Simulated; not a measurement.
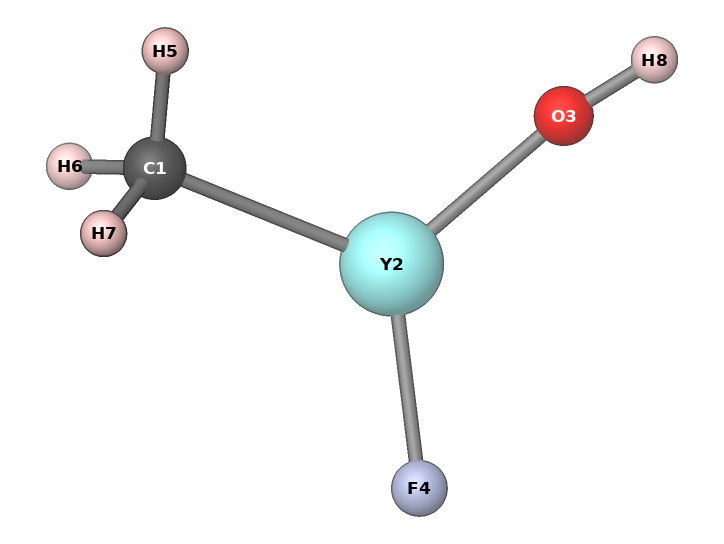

Figure made from data computed with an electronic-structure code.

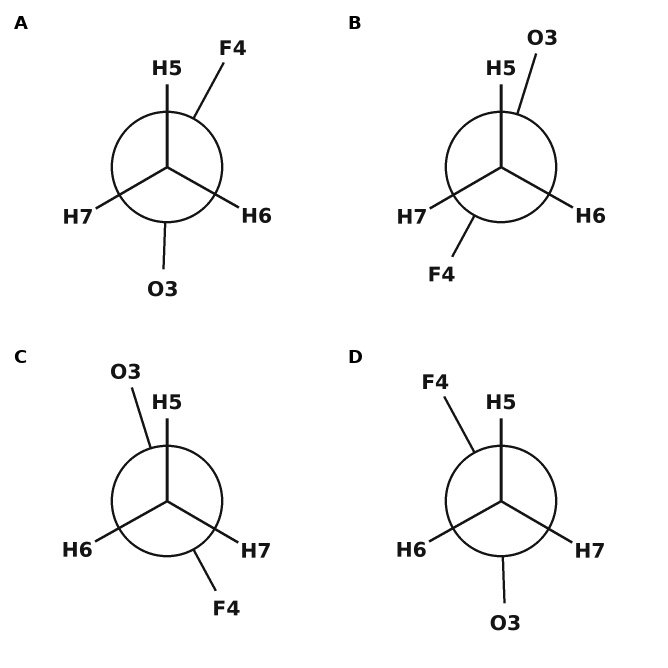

Atoms fade into the background with distance from the viewer. Bonds that would overlap in a projection are set slightly apart. Charge 0, singlet. Geometry: relaxed with PBE0-D4/def2-TZVP with one coordinate held away from its value at the minimum.

**Which Newman projection shows the view along C1–Y2, with C1 in front?**

C. The torsion angle H5–C1–Y2–F4 is 151°, antiperiplanar (anti).

Cost: the run behind this (8 atoms in its input) needed 12 s (wall time) on 4 threads (processor not recorded). The program was a development build.
